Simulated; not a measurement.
**Run report: BNH5OF, molecular dynamics (part 1 of 4)**

The run: molecular dynamics of BNH5OF. Method and program: RHF/def2-SVP.

It belongs to a series of runs on one base structure; here: dynamics from the highest image of the converged band. Figures and captions count atoms from 1; the log counts them from 0 in places.

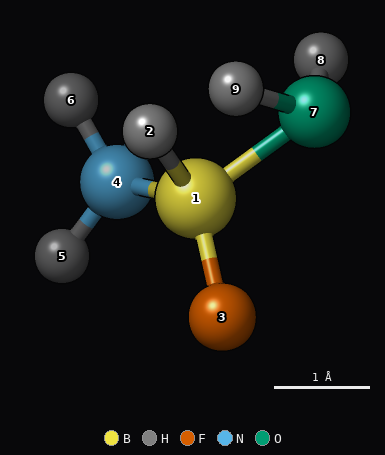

*The structure as given in the input (ball-and-stick view, seen at a tilt; atoms are numbered from 1 in the order of the input).*

Bond lengths as drawn: B–F 1.34 Å, B–H 1.44 Å, B–N 1.44 Å, B–O 1.55 Å, H–N 1.00 Å and H–O 0.95 to 1.19 Å.

Results in brief

| quantity | value |
| --- | --- |
| outcome | finished |
| mean temperature over the second half | 2717 K |
| trajectory | 200 steps, 100 fs |
| ensemble | nve |
| temperature in the input | 100.0 K |
| time step | 0.5 fs |
| potential energy (last step) | −6972.7482 eV |
| mean-field energy (last step) | −6972.7482 eV |
| largest force (length of the vector) (last step) | 6.722 eV/Å |
| hardware | 1 thread of Arm Neoverse V2, 24 GiB of memory available, shared host |
| wall time | 3 min |
| peak memory | 0.15 GiB |

Notes

So short a trajectory is not equilibrated.

The input
```yaml
crystal:
  periodic: [false, false, false]
  atoms:
    - { symbol: B, position_ang: [-0.177968, 0.247863, 0.019099] }
    - { symbol: H, position_ang: [-0.38074, -0.081448, 1.403612] }
    - { symbol: F, position_ang: [0.940054, -0.371429, -0.375818] }
    - { symbol: "N", position_ang: [-1.361055, 0.086183, -0.790082] }
    - { symbol: H, position_ang: [-1.375907, -0.721329, -1.381778] }
    - { symbol: H, position_ang: [-2.26488, 0.253545, -0.396366] }
    - { symbol: O, position_ang: [0.095935, 1.700284, 0.470075] }
    - { symbol: H, position_ang: [-0.550652, 2.309532, 0.135958] }
    - { symbol: H, position_ang: [-0.206487, 0.953098, 1.341702] }
basis:
  gaussian: { orbitals: def2-SVP }
hamiltonian:
  xc: hf
md:
  timestep: 0.5
  n_steps: 200
  ensemble: nve
  temperature: 100.0
  initial_velocities: maxwell_boltzmann
  seed: 7313
```

Launched with:
```bash
dft run input.yaml --threads 1 --pin off --max-ram 2048MiB --backend cpu --events-out ev --progress --plain --runs-dir out
```

Output
```
Engine: dft, aarch64-unknown-linux-gnu
Functional definition: HF
  exchange = exact_x
  correlation = 0
880 factors; integrals over basis functions are off by at most 4.2e-4 eV
mean field evaluation 1: about -6967.1366 eV, gradient 4.2e1 eV
mean field evaluation 2: about -6967.2838 eV, gradient 4.2e1 eV
mean field evaluation 4: about -6970.7992 eV, gradient 3.0e0 eV
mean field evaluation 8: about -6970.8362 eV, gradient 1.9e-4 eV
mean field -6970.83618349 eV, -256.1735047409 hartree, gradient 2.3e-5 eV, S^2 0.000000; 0 other end points of the search recorded, 0 dependent functions left out
the calculation of the forces begins
reference -6970.83618349 eV, -256.1735047409 hartree; 17, 17 occupied and 64, 64 virtual orbitals, 880 factors
md step     0: t =     0.00 fs  T =   100.0 K  F+E_penalty+E_count = -6970.83618349 eV  E_kin = 0.090482 eV  conserved = -6970.74570149 eV  (34 SCF iters)
these checks for a lower state are left out or cut short: starts, cluster_reference, orbital_swaps, neighbouring_geometries, increment
880 factors; integrals over basis functions are off by at most 4.3e-4 eV
mean field evaluation 16: about -6970.8340 eV, gradient 9.1e-3 eV
mean field -6970.83395603 eV, -256.1734228830 hartree, gradient 2.5e-5 eV, S^2 0.000000; 0 other end points of the search recorded, 0 dependent functions left out
the calculation of the forces begins
reference -6970.83395603 eV, -256.1734228830 hartree; 17, 17 occupied and 64, 64 virtual orbitals, 880 factors
md step     1: t =     0.50 fs  T =    97.6 K  F+E_penalty+E_count = -6970.83395603 eV  E_kin = 0.088313 eV  conserved = -6970.74564287 eV  (37 SCF iters)
[... from here on the SCF iterations and repeated set-up lines of each step are left out, up to the last step ...]
md step     2: t =     1.00 fs  T =    91.3 K  F+E_penalty+E_count = -6970.82815123 eV  E_kin = 0.082645 eV  conserved = -6970.74550625 eV  (37 SCF iters)
md step     3: t =     1.50 fs  T =    83.5 K  F+E_penalty+E_count = -6970.82088101 eV  E_kin = 0.075522 eV  conserved = -6970.74535910 eV  (36 SCF iters)
md step     4: t =     2.00 fs  T =    76.5 K  F+E_penalty+E_count = -6970.81443800 eV  E_kin = 0.069174 eV  conserved = -6970.74526433 eV  (36 SCF iters)
md step     5: t =     2.50 fs  T =    71.9 K  F+E_penalty+E_count = -6970.81030786 eV  E_kin = 0.065054 eV  conserved = -6970.74525414 eV  (36 SCF iters)
md step     6: t =     3.00 fs  T =    70.0 K  F+E_penalty+E_count = -6970.80866005 eV  E_kin = 0.063341 eV  conserved = -6970.74531870 eV  (36 SCF iters)
md step     7: t =     3.50 fs  T =    69.7 K  F+E_penalty+E_count = -6970.80850335 eV  E_kin = 0.063093 eV  conserved = -6970.74541068 eV  (36 SCF iters)
md step     8: t =     4.00 fs  T =    69.6 K  F+E_penalty+E_count = -6970.80843305 eV  E_kin = 0.062968 eV  conserved = -6970.74546457 eV  (37 SCF iters)
md step     9: t =     4.50 fs  T =    68.8 K  F+E_penalty+E_count = -6970.80765299 eV  E_kin = 0.062225 eV  conserved = -6970.74542842 eV  (36 SCF iters)
md step    10: t =     5.00 fs  T =    67.9 K  F+E_penalty+E_count = -6970.80676834 eV  E_kin = 0.061471 eV  conserved = -6970.74529718 eV  (36 SCF iters)
md step    11: t =     5.50 fs  T =    69.3 K  F+E_penalty+E_count = -6970.80784226 eV  E_kin = 0.062717 eV  conserved = -6970.74512562 eV  (37 SCF iters)
md step    12: t =     6.00 fs  T =    75.8 K  F+E_penalty+E_count = -6970.81354812 eV  E_kin = 0.068549 eV  conserved = -6970.74499946 eV  (37 SCF iters)
md step    13: t =     6.50 fs  T =    89.4 K  F+E_penalty+E_count = -6970.82587689 eV  E_kin = 0.080902 eV  conserved = -6970.74497483 eV  (36 SCF iters)
md step    14: t =     7.00 fs  T =   110.8 K  F+E_penalty+E_count = -6970.84530844 eV  E_kin = 0.100274 eV  conserved = -6970.74503399 eV  (36 SCF iters)
md step    15: t =     7.50 fs  T =   139.2 K  F+E_penalty+E_count = -6970.87108871 eV  E_kin = 0.125986 eV  conserved = -6970.74510315 eV  (37 SCF iters)
md step    16: t =     8.00 fs  T =   173.8 K  F+E_penalty+E_count = -6970.90236961 eV  E_kin = 0.157255 eV  conserved = -6970.74511423 eV  (37 SCF iters)
md step    17: t =     8.50 fs  T =   214.7 K  F+E_penalty+E_count = -6970.93929760 eV  E_kin = 0.194239 eV  conserved = -6970.74505886 eV  (37 SCF iters)
md step    18: t =     9.00 fs  T =   263.3 K  F+E_penalty+E_count = -6970.98323933 eV  E_kin = 0.238244 eV  conserved = -6970.74499490 eV  (58 SCF iters)
md step    19: t =     9.50 fs  T =   321.6 K  F+E_penalty+E_count = -6971.03602390 eV  E_kin = 0.291020 eV  conserved = -6970.74500413 eV  (35 SCF iters)
md step    20: t =    10.00 fs  T =   390.9 K  F+E_penalty+E_count = -6971.09882250 eV  E_kin = 0.353705 eV  conserved = -6970.74511745 eV  (35 SCF iters)
md step    21: t =    10.50 fs  T =   471.4 K  F+E_penalty+E_count = -6971.17175750 eV  E_kin = 0.426514 eV  conserved = -6970.74524364 eV  (35 SCF iters)
md step    22: t =    11.00 fs  T =   563.6 K  F+E_penalty+E_count = -6971.25518061 eV  E_kin = 0.509989 eV  conserved = -6970.74519132 eV  (35 SCF iters)
md step    23: t =    11.50 fs  T =   671.1 K  F+E_penalty+E_count = -6971.35210159 eV  E_kin = 0.607224 eV  conserved = -6970.74487763 eV  (36 SCF iters)
md step    24: t =    12.00 fs  T =   800.3 K  F+E_penalty+E_count = -6971.46872721 eV  E_kin = 0.724143 eV  conserved = -6970.74458384 eV  (35 SCF iters)
md step    25: t =    12.50 fs  T =   956.2 K  F+E_penalty+E_count = -6971.60997178 eV  E_kin = 0.865190 eV  conserved = -6970.74478207 eV  (35 SCF iters)
md step    26: t =    13.00 fs  T =  1135.4 K  F+E_penalty+E_count = -6971.77283474 eV  E_kin = 1.027305 eV  conserved = -6970.74552953 eV  (35 SCF iters)
md step    27: t =    13.50 fs  T =  1325.8 K  F+E_penalty+E_count = -6971.94589912 eV  E_kin = 1.199586 eV  conserved = -6970.74631315 eV  (35 SCF iters)
md step    28: t =    14.00 fs  T =  1514.3 K  F+E_penalty+E_count = -6972.11684825 eV  E_kin = 1.370201 eV  conserved = -6970.74664753 eV  (34 SCF iters)
md step    29: t =    14.50 fs  T =  1694.6 K  F+E_penalty+E_count = -6972.27982135 eV  E_kin = 1.533306 eV  conserved = -6970.74651556 eV  (36 SCF iters)
md step    30: t =    15.00 fs  T =  1867.7 K  F+E_penalty+E_count = -6972.43616235 eV  E_kin = 1.689957 eV  conserved = -6970.74620530 eV  (36 SCF iters)
md step    31: t =    15.50 fs  T =  2038.3 K  F+E_penalty+E_count = -6972.59034282 eV  E_kin = 1.844340 eV  conserved = -6970.74600331 eV  (36 SCF iters)
md step    32: t =    16.00 fs  T =  2209.7 K  F+E_penalty+E_count = -6972.74548311 eV  E_kin = 1.999407 eV  conserved = -6970.74607637 eV  (36 SCF iters)
md step    33: t =    16.50 fs  T =  2380.7 K  F+E_penalty+E_count = -6972.90056333 eV  E_kin = 2.154088 eV  conserved = -6970.74647546 eV  (36 SCF iters)
md step    34: t =    17.00 fs  T =  2544.6 K  F+E_penalty+E_count = -6973.04954914 eV  E_kin = 2.302426 eV  conserved = -6970.74712343 eV  (36 SCF iters)
md step    35: t =    17.50 fs  T =  2691.1 K  F+E_penalty+E_count = -6973.18270029 eV  E_kin = 2.434935 eV  conserved = -6970.74776496 eV  (36 SCF iters)
md step    36: t =    18.00 fs  T =  2810.1 K  F+E_penalty+E_count = -6973.29065792 eV  E_kin = 2.542661 eV  conserved = -6970.74799701 eV  (36 SCF iters)
md step    37: t =    18.50 fs  T =  2898.8 K  F+E_penalty+E_count = -6973.37047564 eV  E_kin = 2.622921 eV  conserved = -6970.74755503 eV  (36 SCF iters)
md step    38: t =    19.00 fs  T =  2964.5 K  F+E_penalty+E_count = -6973.42906809 eV  E_kin = 2.682305 eV  conserved = -6970.74676342 eV  (35 SCF iters)
md step    39: t =    19.50 fs  T =  3018.9 K  F+E_penalty+E_count = -6973.47800990 eV  E_kin = 2.731564 eV  conserved = -6970.74644587 eV  (36 SCF iters)
md step    40: t =    20.00 fs  T =  3066.8 K  F+E_penalty+E_count = -6973.52181251 eV  E_kin = 2.774857 eV  conserved = -6970.74695520 eV  (36 SCF iters)
md step    41: t =    20.50 fs  T =  3100.6 K  F+E_penalty+E_count = -6973.55315283 eV  E_kin = 2.805509 eV  conserved = -6970.74764394 eV  (36 SCF iters)
md step    42: t =    21.00 fs  T =  3110.3 K  F+E_penalty+E_count = -6973.56196592 eV  E_kin = 2.814256 eV  conserved = -6970.74770979 eV  (36 SCF iters)
md step    43: t =    21.50 fs  T =  3094.6 K  F+E_penalty+E_count = -6973.54707645 eV  E_kin = 2.800023 eV  conserved = -6970.74705302 eV  (35 SCF iters)
md step    44: t =    22.00 fs  T =  3063.6 K  F+E_penalty+E_count = -6973.51815540 eV  E_kin = 2.772023 eV  conserved = -6970.74613255 eV  (36 SCF iters)
md step    45: t =    22.50 fs  T =  3032.4 K  F+E_penalty+E_count = -6973.48919372 eV  E_kin = 2.743760 eV  conserved = -6970.74543339 eV  (36 SCF iters)
md step    46: t =    23.00 fs  T =  3012.6 K  F+E_penalty+E_count = -6973.47104189 eV  E_kin = 2.725850 eV  conserved = -6970.74519166 eV  (36 SCF iters)
md step    47: t =    23.50 fs  T =  3008.4 K  F+E_penalty+E_count = -6973.46746309 eV  E_kin = 2.722048 eV  conserved = -6970.74541507 eV  (36 SCF iters)
md step    48: t =    24.00 fs  T =  3015.9 K  F+E_penalty+E_count = -6973.47481156 eV  E_kin = 2.728833 eV  conserved = -6970.74597852 eV  (37 SCF iters)
md step    49: t =    24.50 fs  T =  3025.4 K  F+E_penalty+E_count = -6973.48404956 eV  E_kin = 2.737398 eV  conserved = -6970.74665196 eV  (36 SCF iters)
md step    50: t =    25.00 fs  T =  3025.5 K  F+E_penalty+E_count = -6973.48459193 eV  E_kin = 2.737506 eV  conserved = -6970.74708565 eV  (36 SCF iters)
md step    51: t =    25.50 fs  T =  3009.3 K  F+E_penalty+E_count = -6973.46984010 eV  E_kin = 2.722907 eV  conserved = -6970.74693280 eV  (59 SCF iters)
md step    52: t =    26.00 fs  T =  2979.5 K  F+E_penalty+E_count = -6973.44212169 eV  E_kin = 2.695884 eV  conserved = -6970.74623731 eV  (36 SCF iters)
md step    53: t =    26.50 fs  T =  2946.3 K  F+E_penalty+E_count = -6973.41151168 eV  E_kin = 2.665846 eV  conserved = -6970.74566527 eV  (36 SCF iters)
md step    54: t =    27.00 fs  T =  2917.7 K  F+E_penalty+E_count = -6973.38593818 eV  E_kin = 2.640019 eV  conserved = -6970.74591871 eV  (37 SCF iters)
md step    55: t =    27.50 fs  T =  2889.6 K  F+E_penalty+E_count = -6973.36138714 eV  E_kin = 2.614582 eV  conserved = -6970.74680545 eV  (36 SCF iters)
md step    56: t =    28.00 fs  T =  2848.3 K  F+E_penalty+E_count = -6973.32468651 eV  E_kin = 2.577240 eV  conserved = -6970.74744666 eV  (36 SCF iters)
md step    57: t =    28.50 fs  T =  2783.7 K  F+E_penalty+E_count = -6973.26604920 eV  E_kin = 2.518745 eV  conserved = -6970.74730432 eV  (36 SCF iters)
md step    58: t =    29.00 fs  T =  2697.5 K  F+E_penalty+E_count = -6973.18726668 eV  E_kin = 2.440718 eV  conserved = -6970.74654889 eV  (36 SCF iters)
md step    59: t =    29.50 fs  T =  2601.6 K  F+E_penalty+E_count = -6973.09964826 eV  E_kin = 2.353972 eV  conserved = -6970.74567651 eV  (37 SCF iters)
md step    60: t =    30.00 fs  T =  2510.5 K  F+E_penalty+E_count = -6973.01663448 eV  E_kin = 2.271538 eV  conserved = -6970.74509632 eV  (37 SCF iters)
md step    61: t =    30.50 fs  T =  2434.0 K  F+E_penalty+E_count = -6972.94733920 eV  E_kin = 2.202366 eV  conserved = -6970.74497280 eV  (37 SCF iters)
md step    62: t =    31.00 fs  T =  2374.5 K  F+E_penalty+E_count = -6972.89374806 eV  E_kin = 2.148493 eV  conserved = -6970.74525511 eV  (37 SCF iters)
md step    63: t =    31.50 fs  T =  2327.2 K  F+E_penalty+E_count = -6972.85142339 eV  E_kin = 2.105679 eV  conserved = -6970.74574431 eV  (38 SCF iters)
md step    64: t =    32.00 fs  T =  2284.0 K  F+E_penalty+E_count = -6972.81273825 eV  E_kin = 2.066609 eV  conserved = -6970.74612925 eV  (38 SCF iters)
md step    65: t =    32.50 fs  T =  2239.0 K  F+E_penalty+E_count = -6972.77193125 eV  E_kin = 2.025889 eV  conserved = -6970.74604244 eV  (39 SCF iters)
md step    66: t =    33.00 fs  T =  2194.2 K  F+E_penalty+E_count = -6972.73067198 eV  E_kin = 1.985354 eV  conserved = -6970.74531763 eV  (39 SCF iters)
md step    67: t =    33.50 fs  T =  2161.4 K  F+E_penalty+E_count = -6972.70007154 eV  E_kin = 1.955705 eV  conserved = -6970.74436692 eV  (38 SCF iters)
md step    68: t =    34.00 fs  T =  2155.2 K  F+E_penalty+E_count = -6972.69412824 eV  E_kin = 1.950081 eV  conserved = -6970.74404701 eV  (38 SCF iters)
md step    69: t =    34.50 fs  T =  2180.2 K  F+E_penalty+E_count = -6972.71739454 eV  E_kin = 1.972674 eV  conserved = -6970.74472061 eV  (38 SCF iters)
md step    70: t =    35.00 fs  T =  2226.1 K  F+E_penalty+E_count = -6972.75996147 eV  E_kin = 2.014206 eV  conserved = -6970.74575545 eV  (38 SCF iters)
md step    71: t =    35.50 fs  T =  2276.8 K  F+E_penalty+E_count = -6972.80638292 eV  E_kin = 2.060077 eV  conserved = -6970.74630587 eV  (39 SCF iters)
md step    72: t =    36.00 fs  T =  2323.0 K  F+E_penalty+E_count = -6972.84804809 eV  E_kin = 2.101912 eV  conserved = -6970.74613596 eV  (37 SCF iters)
md step    73: t =    36.50 fs  T =  2366.9 K  F+E_penalty+E_count = -6972.88719429 eV  E_kin = 2.141632 eV  conserved = -6970.74556227 eV  (37 SCF iters)
md step    74: t =    37.00 fs  T =  2417.6 K  F+E_penalty+E_count = -6972.93249065 eV  E_kin = 2.187453 eV  conserved = -6970.74503781 eV  (38 SCF iters)
md step    75: t =    37.50 fs  T =  2483.6 K  F+E_penalty+E_count = -6972.99206747 eV  E_kin = 2.247176 eV  conserved = -6970.74489153 eV  (37 SCF iters)
md step    76: t =    38.00 fs  T =  2567.4 K  F+E_penalty+E_count = -6973.06823345 eV  E_kin = 2.322990 eV  conserved = -6970.74524337 eV  (37 SCF iters)
md step    77: t =    38.50 fs  T =  2663.0 K  F+E_penalty+E_count = -6973.15550368 eV  E_kin = 2.409512 eV  conserved = -6970.74599163 eV  (37 SCF iters)
md step    78: t =    39.00 fs  T =  2757.9 K  F+E_penalty+E_count = -6973.24223937 eV  E_kin = 2.495405 eV  conserved = -6970.74683478 eV  (36 SCF iters)
md step    79: t =    39.50 fs  T =  2838.3 K  F+E_penalty+E_count = -6973.31550514 eV  E_kin = 2.568168 eV  conserved = -6970.74733718 eV  (37 SCF iters)
md step    80: t =    40.00 fs  T =  2896.4 K  F+E_penalty+E_count = -6973.36788068 eV  E_kin = 2.620760 eV  conserved = -6970.74712079 eV  (36 SCF iters)
md step    81: t =    40.50 fs  T =  2936.2 K  F+E_penalty+E_count = -6973.40294385 eV  E_kin = 2.656696 eV  conserved = -6970.74624808 eV  (37 SCF iters)
md step    82: t =    41.00 fs  T =  2971.1 K  F+E_penalty+E_count = -6973.43379504 eV  E_kin = 2.688349 eV  conserved = -6970.74544605 eV  (38 SCF iters)
md step    83: t =    41.50 fs  T =  3013.5 K  F+E_penalty+E_count = -6973.47219949 eV  E_kin = 2.726687 eV  conserved = -6970.74551271 eV  (59 SCF iters)
md step    84: t =    42.00 fs  T =  3062.4 K  F+E_penalty+E_count = -6973.51727206 eV  E_kin = 2.770913 eV  conserved = -6970.74635910 eV  (37 SCF iters)
md step    85: t =    42.50 fs  T =  3105.1 K  F+E_penalty+E_count = -6973.55668340 eV  E_kin = 2.809539 eV  conserved = -6970.74714479 eV  (36 SCF iters)
md step    86: t =    43.00 fs  T =  3129.2 K  F+E_penalty+E_count = -6973.57861166 eV  E_kin = 2.831340 eV  conserved = -6970.74727191 eV  (36 SCF iters)
md step    87: t =    43.50 fs  T =  3132.2 K  F+E_penalty+E_count = -6973.58084641 eV  E_kin = 2.834060 eV  conserved = -6970.74678639 eV  (35 SCF iters)
md step    88: t =    44.00 fs  T =  3121.7 K  F+E_penalty+E_count = -6973.57065818 eV  E_kin = 2.824594 eV  conserved = -6970.74606410 eV  (36 SCF iters)
md step    89: t =    44.50 fs  T =  3109.8 K  F+E_penalty+E_count = -6973.55924871 eV  E_kin = 2.813766 eV  conserved = -6970.74548235 eV  (36 SCF iters)
md step    90: t =    45.00 fs  T =  3106.1 K  F+E_penalty+E_count = -6973.55575277 eV  E_kin = 2.810450 eV  conserved = -6970.74530285 eV  (36 SCF iters)
md step    91: t =    45.50 fs  T =  3113.7 K  F+E_penalty+E_count = -6973.56298054 eV  E_kin = 2.817349 eV  conserved = -6970.74563186 eV  (36 SCF iters)
md step    92: t =    46.00 fs  T =  3127.0 K  F+E_penalty+E_count = -6973.57577023 eV  E_kin = 2.829409 eV  conserved = -6970.74636153 eV  (35 SCF iters)
md step    93: t =    46.50 fs  T =  3134.0 K  F+E_penalty+E_count = -6973.58284605 eV  E_kin = 2.835713 eV  conserved = -6970.74713322 eV  (35 SCF iters)
md step    94: t =    47.00 fs  T =  3122.3 K  F+E_penalty+E_count = -6973.57254238 eV  E_kin = 2.825106 eV  conserved = -6970.74743651 eV  (35 SCF iters)
md step    95: t =    47.50 fs  T =  3087.5 K  F+E_penalty+E_count = -6973.54054212 eV  E_kin = 2.793589 eV  conserved = -6970.74695315 eV  (35 SCF iters)
md step    96: t =    48.00 fs  T =  3037.3 K  F+E_penalty+E_count = -6973.49424956 eV  E_kin = 2.748243 eV  conserved = -6970.74600640 eV  (36 SCF iters)
md step    97: t =    48.50 fs  T =  2986.4 K  F+E_penalty+E_count = -6973.44761973 eV  E_kin = 2.702144 eV  conserved = -6970.74547561 eV  (36 SCF iters)
md step    98: t =    49.00 fs  T =  2942.7 K  F+E_penalty+E_count = -6973.40848160 eV  E_kin = 2.662631 eV  conserved = -6970.74585076 eV  (36 SCF iters)
md step    99: t =    49.50 fs  T =  2901.1 K  F+E_penalty+E_count = -6973.37161467 eV  E_kin = 2.624980 eV  conserved = -6970.74663511 eV  (36 SCF iters)
md step   100: t =    50.00 fs  T =  2849.8 K  F+E_penalty+E_count = -6973.32559366 eV  E_kin = 2.578552 eV  conserved = -6970.74704214 eV  (36 SCF iters)
md step   101: t =    50.50 fs  T =  2782.2 K  F+E_penalty+E_count = -6973.26417530 eV  E_kin = 2.517357 eV  conserved = -6970.74681853 eV  (35 SCF iters)
md step   102: t =    51.00 fs  T =  2701.5 K  F+E_penalty+E_count = -6973.19055036 eV  E_kin = 2.444343 eV  conserved = -6970.74620732 eV  (36 SCF iters)
md step   103: t =    51.50 fs  T =  2617.7 K  F+E_penalty+E_count = -6973.11410331 eV  E_kin = 2.368555 eV  conserved = -6970.74554869 eV  (37 SCF iters)
md step   104: t =    52.00 fs  T =  2542.0 K  F+E_penalty+E_count = -6973.04516989 eV  E_kin = 2.300088 eV  conserved = -6970.74508230 eV  (37 SCF iters)
md step   105: t =    52.50 fs  T =  2482.4 K  F+E_penalty+E_count = -6972.99105727 eV  E_kin = 2.246109 eV  conserved = -6970.74494837 eV  (37 SCF iters)
md step   106: t =    53.00 fs  T =  2440.8 K  F+E_penalty+E_count = -6972.95369943 eV  E_kin = 2.208500 eV  conserved = -6970.74519931 eV  (37 SCF iters)
md step   107: t =    53.50 fs  T =  2412.9 K  F+E_penalty+E_count = -6972.92896516 eV  E_kin = 2.183236 eV  conserved = -6970.74572887 eV  (37 SCF iters)
```
